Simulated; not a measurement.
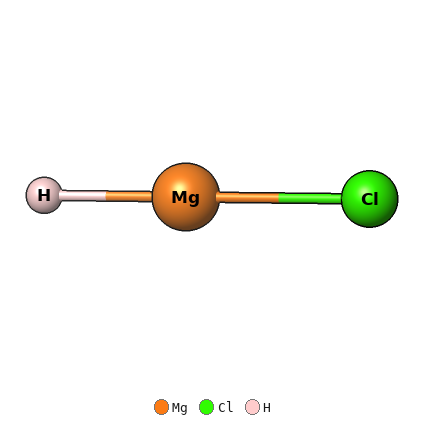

A ball-and-stick model of a molecule.

Computed geometry: PBE0-D4/def2-TZVP optimisation.

Description:

Formula ClHMg. As SMILES it reads `[MgH][Cl]`. The point group is C∞v. All atoms lie on one line. Coordination: 1 Mg linear.

More results for the same structure follow; atom numbers are the same in all pictures, views and colours differ.

## Dipole moment

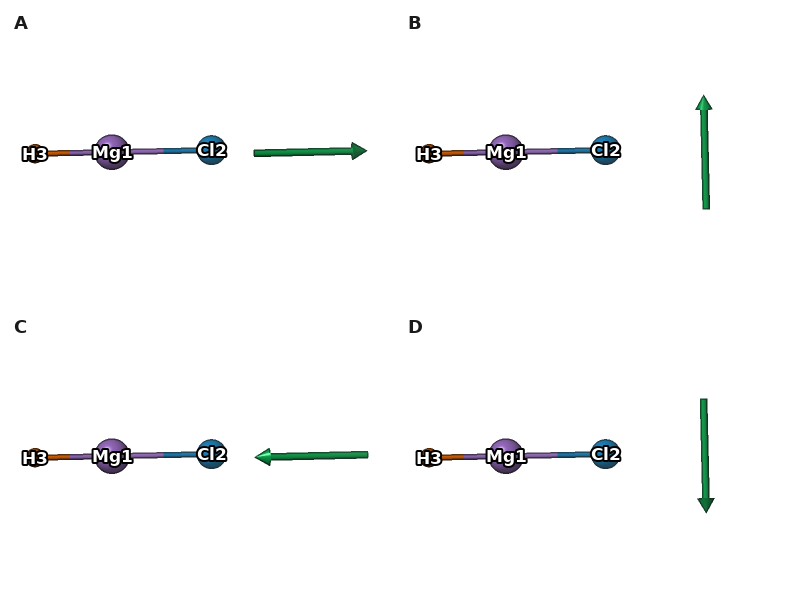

The same molecule four times, each with an arrow. Properties computed with RKS B3LYP-D4/def2-TZVPP.

> Which arrow points along the dipole moment, from the negative to the positive end?

C. The dipole moment is 1.53 D; it points from the side of Cl2 to the side of H3 (the outermost atoms at the two ends).

## Electronic properties

Properties computed with RKS r2SCAN0-D4/def2-TZVPP.

Computed properties:

- HOMO energy (Kohn–Sham orbital): −8.44 eV
- LUMO energy (Kohn–Sham orbital): −0.66 eV
- HOMO–LUMO gap: 7.77 eV

## Vibrations

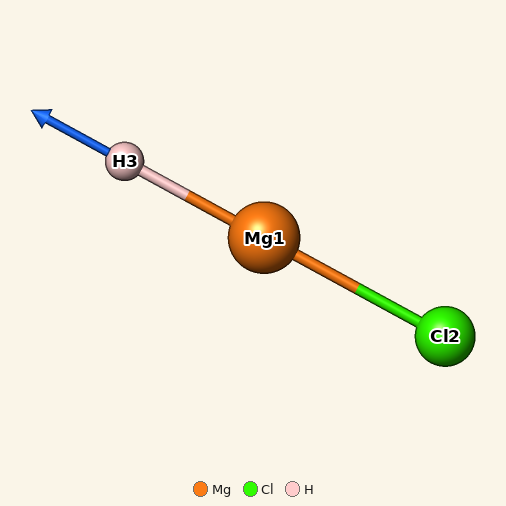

The arrows show one normal mode. Harmonic vibrations computed with RKS PBE0-D4/def2-TZVP at a stationary point of the same level.

> Describe the motion.

Mostly Mg–H stretching.

> Estimate its harmonic wavenumber.

1671 cm⁻¹; it is mode 4 of 4 counted from the lowest.

## Charges

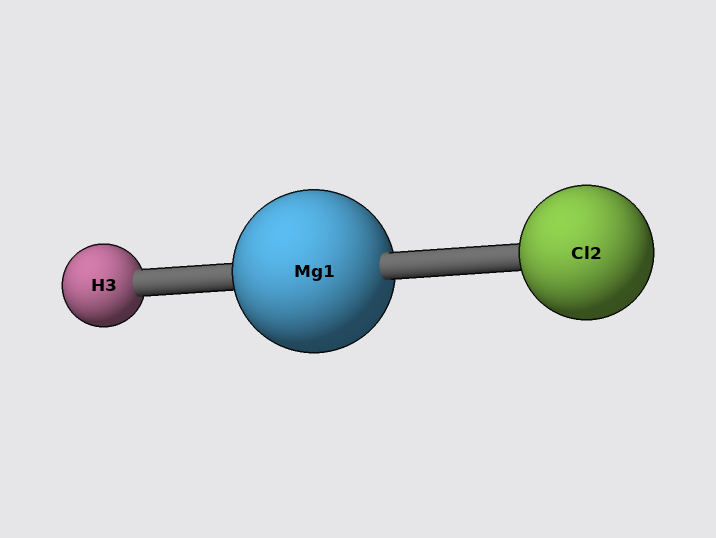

The questions are on Mulliken charges. Properties computed with RKS PBE0-D4/def2-TZVP.

List the Mulliken charges.

| atom | value (e) |
| --- | --- |
| Mg1 | 0.59 |
| Cl2 | −0.47 |
| H3 | −0.12 |

Mulliken values depend strongly on the basis set and can even reverse the polarity of a bond.

Wall time of the runs with 3 atoms in the input: B3LYP-D4/def2-TZVPP single point, 0.55 s; r2SCAN0-D4/def2-TZVPP single point, 0.8 s; PBE0-D4/def2-TZVP relaxation, 1.7 s; PBE0-D4/def2-TZVP vibrational analysis, 3.8 s. They ran on 2 threads (processor not recorded). This isn't a like-for-like benchmark. The program was a development build.
